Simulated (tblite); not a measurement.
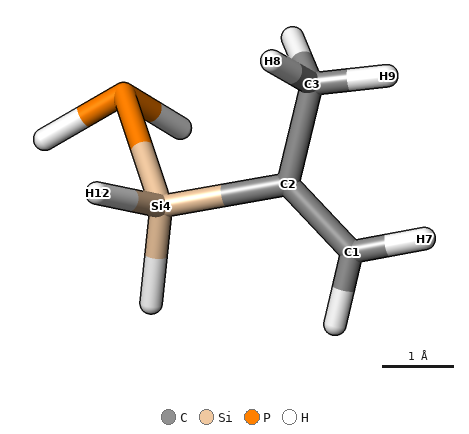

The starting structure (stick view, seen at a tilt; atoms are numbered from 1 in the order of the input). Bond lengths as drawn: C–C 1.33 to 1.50 Å, C–H 1.08 to 1.09 Å, C–Si 1.89 Å, H–P 1.38 Å, H–Si 1.47 Å and P–Si 2.25 Å.

Run report: C$_{3}$H$_{9}$PSi, molecular dynamics

The run: molecular dynamics of C$_{3}$H$_{9}$PSi, SMILES C=C(C)[SiH2]P. Method and program: GFN2-xTB Langevin dynamics, gas phase (tblite 0.8.0).

The input:
```
{"job": {"kind": "md", "xc": "GFN2-xTB", "basis": "xTB", "temperature": 600, "steps": 2000, "every": 50}, "charge": 0, "multiplicity": 1}
C     -1.604646    -1.226443     0.109979
C     -0.798895    -0.179891    -0.005489
C     -1.095395     1.119637     0.677490
Si     0.799401    -0.232480    -1.016439
P      2.395937     0.677791     0.275299
H     -1.396629    -2.163854    -0.377620
H     -2.511252    -1.190621     0.696330
H     -1.239563     1.906746    -0.062274
H     -1.987595     1.051759     1.297302
H     -0.250097     1.411418     1.303488
H      1.080927    -1.610660    -1.438161
H      0.704168     0.628949    -2.203316
H      2.447980    -0.370031     1.178885
H      3.454981     0.177207    -0.457641
```

The first line tells a small driver script what to run in tblite; the rest is the geometry in Å.

Machine: 1 CPU thread, shared host.

Launched with:
```bash
OMP_NUM_THREADS=1 python <driver script> task.json out
```

The program's output:
```
t/fs     T/K      E/eV
    0.0   464.8   -414.06757
   25.0   297.1   -413.45708
   50.0   389.9   -413.47753
   75.0   393.1   -413.42174
  100.0   296.4   -413.23366
  125.0   476.1   -413.49145
  150.0   539.1   -413.25078
  175.0   613.6   -412.90803
  200.0   606.6   -412.93321
  225.0   550.3   -412.98885
  250.0   774.1   -413.04517
  275.0   772.0   -413.06445
  300.0   566.2   -412.95283
  325.0   715.7   -413.09558
  350.0   572.3   -413.03566
  375.0   685.7   -413.01465
  400.0   507.6   -413.01266
  425.0   720.7   -413.23605
  450.0   517.2   -412.96817
  475.0   590.4   -412.89578
  500.0   690.4   -413.08449
  525.0   621.2   -413.07038
  550.0   718.3   -412.99820
  575.0   633.7   -412.87809
  600.0   533.6   -412.48965
  625.0   656.9   -412.90866
  650.0   550.4   -413.01468
  675.0   533.4   -413.21833
  700.0   496.4   -413.33178
  725.0   655.5   -413.49847
  750.0   574.7   -413.37332
  775.0   487.1   -413.10569
  800.0   449.7   -413.13651
  825.0   507.9   -413.25257
  850.0   351.2   -413.28257
  875.0   397.4   -413.50302
  900.0   324.1   -413.31705
  925.0   375.8   -413.50338
  950.0   553.8   -413.57174
  975.0   336.0   -413.40687
 1000.0   300.6   -413.40451
```

Trajectory as extended XYZ (Å, eV, eV/Å), 7 of the 41 frames kept, from step=0 to step=40:
```
14
Properties=species:S:1:pos:R:3:forces:R:3 step=0 time_fs=0.0 energy=-414.06757 temperature=464.8
C    -1.6046   -1.2264    0.1100    0.0019  -0.0001   0.0012
C    -0.7989   -0.1799   -0.0055    0.0002   0.0040  -0.0014
C    -1.0954    1.1196    0.6775    0.0032  -0.0009  -0.0016
Si    0.7994   -0.2325   -1.0164   -0.0005  -0.0088  -0.0030
P     2.3959    0.6778    0.2753   -0.0039   0.0021  -0.0009
H    -1.3966   -2.1639   -0.3776    0.0024   0.0036  -0.0027
H    -2.5113   -1.1906    0.6963    0.0008  -0.0014  -0.0012
H    -1.2396    1.9067   -0.0623   -0.0010  -0.0022   0.0035
H    -1.9876    1.0518    1.2973    0.0016   0.0039  -0.0011
H    -0.2501    1.4114    1.3035   -0.0031   0.0016   0.0004
H     1.0809   -1.6107   -1.4382    0.0015   0.0040   0.0002
H     0.7042    0.6289   -2.2033   -0.0033  -0.0030   0.0062
H     2.4480   -0.3700    1.1789    0.0008  -0.0013   0.0008
H     3.4550    0.1772   -0.4576   -0.0007  -0.0014  -0.0004
14
Properties=species:S:1:pos:R:3:forces:R:3 step=7 time_fs=175.0 energy=-412.90803 temperature=613.6
C    -1.2651   -1.2854    0.1352    2.1950   0.1561   0.6361
C    -0.7860   -0.0356   -0.1149   -0.0953  -1.6403   0.4624
C    -1.4377    1.1370    0.5020   -1.9878  -2.4087   1.5760
Si    0.7998    0.1062   -1.1552    0.4648   1.7674   1.4762
P     2.5525   -0.2318    0.4541    0.0096   1.1030  -1.5842
H    -0.5983   -2.0739   -0.2854   -1.1303   0.2038   0.2907
H    -1.8421   -1.6012    1.0330    0.0053   0.5533  -1.2701
H    -1.0458    2.0314    0.2610    1.2574   2.8585  -1.2946
H    -2.4745    1.0152    0.1261    0.2635   0.7152   0.7208
H    -1.3943    1.1315    1.6283   -0.3726  -0.4369  -0.9286
H     0.7070   -1.1061   -1.8808    0.2236  -0.6604  -1.0316
H     0.9288    1.5914   -1.6424   -0.0034  -1.3666   0.1763
H     1.9501   -1.2939    0.9389   -1.0985  -1.1958   1.0355
H     3.2469   -1.1478   -0.3195    0.2686   0.3513  -0.2649
14
Properties=species:S:1:pos:R:3:forces:R:3 step=13 time_fs=325.0 energy=-413.09558 temperature=715.7
C    -1.5237   -1.5669   -0.5060    2.7572   1.0931   0.4798
C    -0.8538   -0.4314   -0.2202   -0.4583  -0.5381  -1.5644
C    -1.6389    0.7777    0.2545    1.2338  -1.2047   1.9825
Si    0.9542   -0.3191   -0.7746   -0.4816  -0.6986  -1.2423
P     2.5196   -1.1625    0.5288   -0.2570   0.7940   1.4821
H    -1.0942   -2.5116   -0.7612    0.5132  -0.0275  -0.2628
H    -2.4845   -1.6320   -0.2069   -3.0855  -0.2001   0.5208
H    -1.2278    0.7594    1.3236   -0.6634   1.0019  -0.9736
H    -1.4641    1.7539   -0.2362   -0.1329  -0.9540   0.2964
H    -2.6777    0.4574    0.3624    0.0259   0.6409  -0.3657
H     0.9721   -1.0126   -2.1165   -0.0498  -0.2848   0.4473
H     1.2392    0.9333   -1.3802    0.3122   1.3064   0.1778
H     2.2337   -2.4381    0.1426    0.5474  -0.3499  -0.5232
H     3.6658   -0.7704   -0.1469   -0.2611  -0.5786  -0.4547
14
Properties=species:S:1:pos:R:3:forces:R:3 step=20 time_fs=500.0 energy=-413.08449 temperature=690.4
C    -0.8997   -1.6154    0.1417   -0.6107  -0.4968  -0.7377
C    -0.2957   -0.4373   -0.0034   -0.3074   0.4708  -0.9822
C    -1.1611    0.8132    0.0101   -1.7178  -1.8904   0.8873
Si    1.4836   -0.2235   -0.7844   -0.6382  -1.0621   0.8292
P     2.4394   -1.1742    1.0645    1.0470  -0.3511  -1.0837
H    -0.4107   -2.5675    0.0291    0.5483   0.0288   0.0639
H    -1.9943   -1.8131    0.1496    0.7665   0.8078   0.6090
H    -0.6041    1.6882   -0.0550    0.8972   1.3711  -0.4390
H    -1.8512    0.6770   -0.8869    0.4740   0.6431   1.4635
H    -1.6968    0.8844    1.0401    0.3312  -0.2706  -1.9250
H     1.6071   -1.0504   -1.9932   -0.1196  -0.4764   0.0309
H     1.8630    0.9991   -1.4922   -0.0219   0.4990   0.6288
H     1.8603   -2.4167    0.7914   -0.1177   0.2572   0.1054
H     3.6162   -1.6438    0.3732   -0.5308   0.4696   0.5497
14
Properties=species:S:1:pos:R:3:forces:R:3 step=27 time_fs=675.0 energy=-413.21833 temperature=533.4
C    -1.1046   -1.1679   -0.2291    1.5173  -1.2897  -0.1481
C    -0.2367   -0.1787   -0.0944   -0.4228  -0.6497   0.6019
C    -0.8213    1.0589    0.4464   -0.4849  -0.3157   1.5472
Si    1.5751   -0.2725   -0.6150   -0.1981   0.4228   0.6147
P     2.8103   -0.6101    1.3214   -0.1462  -1.8553   0.0836
H    -0.7645   -2.1592   -0.4883   -0.0649  -0.0171  -0.4338
H    -2.1063   -1.1210    0.0619   -1.1852   0.2253   0.3252
H    -0.2951    1.5822    1.2193    0.5774  -0.1898   0.6054
H    -0.8704    1.6994   -0.3270    0.0767   2.6739  -2.9287
H    -1.8669    0.9825    0.7344   -0.0492  -0.5652   0.4478
H     1.7979   -1.4985   -1.3282    0.0495  -0.4023  -0.5786
H     1.6884    0.9660   -1.4693    0.3870  -0.4935   0.4435
H     2.0530   -1.7615    1.8758    0.1002   1.3933  -0.4373
H     3.6417   -1.6967    0.8536   -0.1568   1.0629  -0.1428
14
Properties=species:S:1:pos:R:3:forces:R:3 step=33 time_fs=825.0 energy=-413.25257 temperature=507.9
C    -1.0034   -1.3634    0.1751    0.7793  -2.6900  -1.3050
C    -0.0649   -0.4639    0.1127    0.4951   2.0016   0.7252
C    -0.3412    0.8818    0.7196   -0.5192   0.6473  -1.1339
Si    1.6882   -0.7161   -0.4805    0.1763   0.4948   1.2556
P     2.8201   -0.2803    1.4959   -0.3726  -0.0364  -0.3702
H    -0.6187   -2.3539   -0.2948   -1.8138   1.2166   1.0166
H    -1.9725   -1.1292    0.5837   -0.0177  -0.7054  -0.1744
H     0.4436    1.0602    1.5040   -0.9710   0.3882  -0.8426
H    -0.3488    1.6396   -0.1774    0.2904  -0.9124   1.9740
H    -1.3857    0.8309    1.1222    1.0612   0.5509   0.0293
H     1.5703   -2.1011   -0.7802    0.5449  -0.9386  -0.4998
H     1.9795    0.2723   -1.4910    0.2709   0.1059  -0.3562
H     3.6171   -1.3937    1.5784    0.0148  -0.2845  -0.0986
H     3.8812    0.4492    1.0123    0.0616   0.1619  -0.2199
14
Properties=species:S:1:pos:R:3:forces:R:3 step=40 time_fs=1000.0 energy=-413.40451 temperature=300.6
C    -1.2502   -0.7440   -0.1105    1.9580   0.7735   0.4191
C    -0.0887   -0.2100    0.3992   -2.4223  -2.1699  -1.7171
C    -0.2379    0.9144    1.3164   -1.3072   1.0852   0.5321
Si    1.4797   -0.9339   -0.3870    0.2456  -0.3281   2.2487
P     2.9894   -0.6601    1.3365   -0.0554   0.9124  -0.6338
H    -1.2494   -1.6094   -0.7337    0.1333  -0.2133  -0.2975
H    -2.2048   -0.2868   -0.0010   -0.4527   0.1220   0.5137
H    -0.8196    0.7232    2.2252    0.3903  -0.8195   0.1309
H     0.6811    1.3507    1.6276    0.6512   0.4838  -0.0302
H    -0.9456    1.6268    0.8658    0.7071   0.4143  -0.2767
H     1.4230   -2.4143   -0.5523   -0.0558   0.5503  -0.2385
H     1.9527   -0.0518   -1.4002    0.1372   0.2785  -0.9191
H     4.0006   -0.9421    0.4647    0.4541  -0.3807  -0.0441
H     3.2539    0.7214    1.0618   -0.3833  -0.7084   0.3123
```

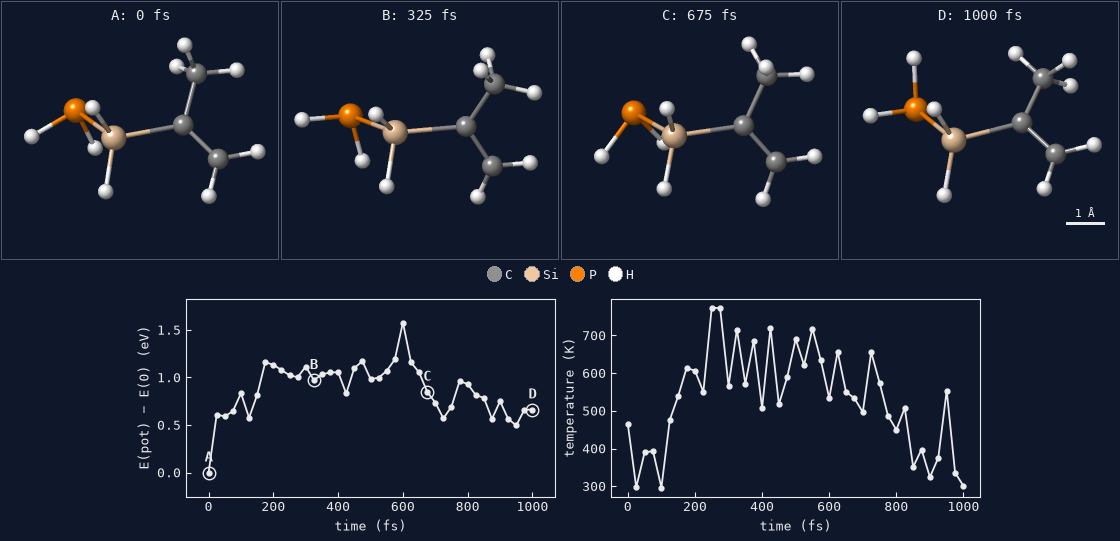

Frames of the molecular dynamics (ball-and-stick, seen at a tilt) above the curves, on which the letters mark them. The trajectory kept here has 41 frames over 1000 fs. The temperature starts at 465 K, ranges from 296 to 774 K and averages 512 K over the second half. The potential energy ends 0.663 eV above its first value. After an unweighted best fit of the last frame on the first, the root-mean-square displacement is 1.24 Å, and H8 has moved furthest (2.12 Å).

Results in brief:

- outcome: finished
- mean temperature over the second half: 512 K
- trajectory: 41 frames kept, 1000 fs
- wall time: 36 s
- peak memory: 0.18 GiB

Hardware used: one thread of Intel Xeon at 2.5 GHz. The machine was shared with other jobs.
